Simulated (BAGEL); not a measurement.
**C2H4FNO (SMILES N/C=C(\O)F) at HF/def2-SVP (density fitting with qzvpp-jkfit)**

Aim: the vertical ionisation energy of C2H4FNO at HF/def2-SVP (density fitting with qzvpp-jkfit), from 2 runs. 

The calculation is run with BAGEL 1.2.2.

2 further runs of the same task are left out: 2 that didn't finish.

## 1. The molecule

The species is C2H4FNO (9 atoms), meant as a singlet with charge 0. SMILES: `N/C=C(\O)F`. The coordinates come from a PBE0-D4/def2-TZVP relaxation. This is one conformer, not always the lowest.

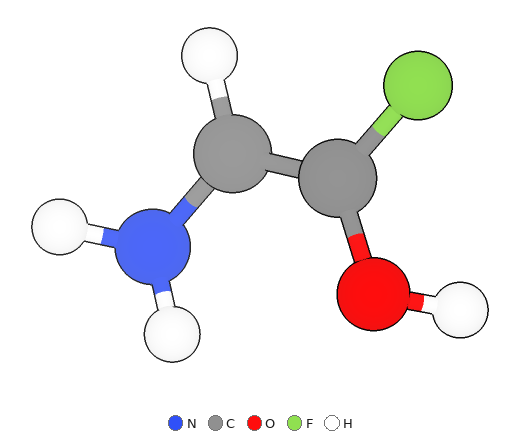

Viewed from a chosen angle; nitrogen blue, carbon grey, oxygen red, fluorine green, hydrogen white.

## 2. The energy at HF/def2-SVP (density fitting with qzvpp-jkfit)

Input file calc.json:

```json
{ "bagel" : [

{
  "title" : "molecule",
  "basis" : "svp",
  "df_basis" : "qzvpp-jkfit",
  "angstrom" : true,
  "geometry" : [
    { "atom" : "N", "xyz" : [      -0.396100,       0.066200,      -1.453200 ] },
    { "atom" : "C", "xyz" : [       0.563000,      -0.187600,      -0.466800 ] },
    { "atom" : "C", "xyz" : [       0.329700,      -0.119000,       0.835000 ] },
    { "atom" : "O", "xyz" : [      -0.795100,       0.366700,       1.391400 ] },
    { "atom" : "F", "xyz" : [       1.243900,      -0.510700,       1.737600 ] },
    { "atom" : "H", "xyz" : [      -1.222100,       0.510100,      -1.077100 ] },
    { "atom" : "H", "xyz" : [      -0.032200,       0.614300,      -2.219200 ] },
    { "atom" : "H", "xyz" : [       1.536700,      -0.521700,      -0.798800 ] },
    { "atom" : "H", "xyz" : [      -1.139400,      -0.264700,       2.033900 ] }
  ]
},

{
  "title" : "hf"
},

{
  "title" : "print",
  "file" : "orbitals.molden",
  "orbitals" : true
}

]}
```

Run with:

```console
$ BAGEL_NUM_THREADS=1 BAGEL calc.json > calc.out
```

Standard output:

```text
* using 1 threads per process

  ===============================================================
  ===============================================================

  *** Geometry ***

  { "atom" : "N", "xyz" : [     -0.748521,      0.125100,     -2.746150 ] },
  { "atom" : "C", "xyz" : [      1.063916,     -0.354513,     -0.882124 ] },
  { "atom" : "C", "xyz" : [      0.623043,     -0.224877,      1.577921 ] },
  { "atom" : "O", "xyz" : [     -1.502521,      0.692963,      2.629365 ] },
  { "atom" : "F", "xyz" : [      2.350630,     -0.965083,      3.283588 ] },
  { "atom" : "H", "xyz" : [     -2.309434,      0.963949,     -2.035424 ] },
  { "atom" : "H", "xyz" : [     -0.060849,      1.160859,     -4.193680 ] },
  { "atom" : "H", "xyz" : [      2.903942,     -0.985870,     -1.509513 ] },
  { "atom" : "H", "xyz" : [     -2.153154,     -0.500211,      3.843514 ] },

  Number of auxiliary basis functions:      453

  Since a DF basis is specified, we compute 2- and 3-index integrals:
    o Being stored without compression. Storage requirement is 0.029 GB

  Number of basis functions:       90
  Number of electrons      :       40

    * METHOD: MOLECULE                             0.17

  *** RHF ***

  === Nuclear Repulsion ===
   177.5582969346

      * DIIS with orbital gradients will be used.

  === RHF iteration (svp) ===
      0       -306.31584001          0.01874657           0.05
      1       -306.48116642          0.01090391           0.05
      2       -306.53712134          0.00157289           0.05
      3       -306.53902790          0.00043951           0.05
      4       -306.53916989          0.00011210           0.05
      5       -306.53919131          0.00004876           0.05
      6       -306.53919427          0.00001826           0.05
      7       -306.53919465          0.00000538           0.05
      8       -306.53919468          0.00000142           0.05
      9       -306.53919469          0.00000083           0.05
     10       -306.53919469          0.00000015           0.05
     11       -306.53919469          0.00000006           0.05
     12       -306.53919469          0.00000002           0.05
     13       -306.53919469          0.00000001           0.05
    * SCF iteration converged.

    * Permanent dipole moment:
           (    0.353008,    -0.122577,     0.218754) a.u.

    * METHOD: HF                                   0.79

    * METHOD: PRINT                                0.01

  ===============================================================
```

It took 1.1 s on 1 thread of Arm Neoverse V2, shared host; peak memory 0.12 GiB.

## 3. The doublet cation at the same level

Input file hf.json:

```json
{ "bagel" : [

{
  "title" : "molecule",
  "basis" : "svp",
  "df_basis" : "qzvpp-jkfit",
  "angstrom" : "true",
  "geometry" : [
    { "atom" : "N", "xyz" : [      -0.396100,       0.066200,      -1.453200 ] },
    { "atom" : "C", "xyz" : [       0.563000,      -0.187600,      -0.466800 ] },
    { "atom" : "C", "xyz" : [       0.329700,      -0.119000,       0.835000 ] },
    { "atom" : "O", "xyz" : [      -0.795100,       0.366700,       1.391400 ] },
    { "atom" : "F", "xyz" : [       1.243900,      -0.510700,       1.737600 ] },
    { "atom" : "H", "xyz" : [      -1.222100,       0.510100,      -1.077100 ] },
    { "atom" : "H", "xyz" : [      -0.032200,       0.614300,      -2.219200 ] },
    { "atom" : "H", "xyz" : [       1.536700,      -0.521700,      -0.798800 ] },
    { "atom" : "H", "xyz" : [      -1.139400,      -0.264700,       2.033900 ] }
  ]
},

{
  "title" : "uhf",
  "charge" : 1,
  "nopen" : 1
},

{
  "title" : "print",
  "file" : "orbitals.molden",
  "orbitals" : "true"
}

]}
```

Run with:

```console
$ BAGEL_NUM_THREADS=1 BAGEL hf.json > hf.out
```

Standard output:

```text
* using 1 threads per process

  ===============================================================
  ===============================================================

  *** Geometry ***

  { "atom" : "N", "xyz" : [     -0.748521,      0.125100,     -2.746150 ] },
  { "atom" : "C", "xyz" : [      1.063916,     -0.354513,     -0.882124 ] },
  { "atom" : "C", "xyz" : [      0.623043,     -0.224877,      1.577921 ] },
  { "atom" : "O", "xyz" : [     -1.502521,      0.692963,      2.629365 ] },
  { "atom" : "F", "xyz" : [      2.350630,     -0.965083,      3.283588 ] },
  { "atom" : "H", "xyz" : [     -2.309434,      0.963949,     -2.035424 ] },
  { "atom" : "H", "xyz" : [     -0.060849,      1.160859,     -4.193680 ] },
  { "atom" : "H", "xyz" : [      2.903942,     -0.985870,     -1.509513 ] },
  { "atom" : "H", "xyz" : [     -2.153154,     -0.500211,      3.843514 ] },

  Number of auxiliary basis functions:      453

  Since a DF basis is specified, we compute 2- and 3-index integrals:
    o Being stored without compression. Storage requirement is 0.029 GB

  Number of basis functions:       90
  Number of electrons      :       40

    * METHOD: MOLECULE                             0.17

  *** Open-shell HF ***

  === Nuclear Repulsion ===
   177.5582969346

      * DIIS with orbital gradients will be used.

  === UHF iteration (svp) ===
      0       -306.05097052          0.03697638           0.09
      1       -306.19015885          0.02473442           0.09
      2       -306.23286470          0.01629500           0.10
      3       -306.26526662          0.00106361           0.09
      4       -306.26617859          0.00048780           0.09
      5       -306.26647655          0.00038671           0.09
      6       -306.26683202          0.00030671           0.09
      7       -306.26713703          0.00027007           0.09
      8       -306.26737024          0.00018272           0.09
      9       -306.26746187          0.00012598           0.09
     10       -306.26751661          0.00006335           0.09
     11       -306.26752531          0.00004074           0.09
     12       -306.26753155          0.00001241           0.10
     13       -306.26753189          0.00000709           0.09
     14       -306.26753214          0.00000377           0.09
     15       -306.26753219          0.00000164           0.09
     16       -306.26753220          0.00000091           0.10
     17       -306.26753220          0.00000050           0.10
     18       -306.26753220          0.00000032           0.10
     19       -306.26753220          0.00000014           0.10
     20       -306.26753220          0.00000009           0.10
     21       -306.26753220          0.00000004           0.10
     22       -306.26753220          0.00000001           0.09
     23       -306.26753220          0.00000001           0.10
    * SCF iteration converged.

    * S^2 (UHF) is 0.7990

    * Permanent dipole moment:
           (    0.583496,    -0.111630,     1.505267) a.u.

    * METHOD: UHF                                  2.42

    * METHOD: PRINT                                0.01

  ===============================================================
```

Wall time 2.8 s (1 thread of Arm Neoverse V2, shared host); peak memory 0.12 GiB.

## 4. What came out

At HF/def2-SVP (density fitting with qzvpp-jkfit):

| quantity | value |
| --- | --- |
| singlet C2H4FNO: total energy | -306.53919 Eh |
| singlet C2H4FNO: dipole moment | 1.10 D |
| singlet C2H4FNO: HOMO energy | -8.55 eV |
| singlet C2H4FNO: LUMO energy | 4.64 eV |
| singlet C2H4FNO: HOMO–LUMO gap | 13.20 eV |
| doublet cation: total energy | -306.26753 Eh |
| doublet cation: ⟨S²⟩ | 0.799 |
| vertical ionisation energy (to the doublet cation) | 7.392 eV |

In words: Removing an electron at fixed nuclei costs 7.39 eV (713 kJ/mol). The negative HOMO energy of the first species, 8.55 eV, lies 1.16 eV above that difference.
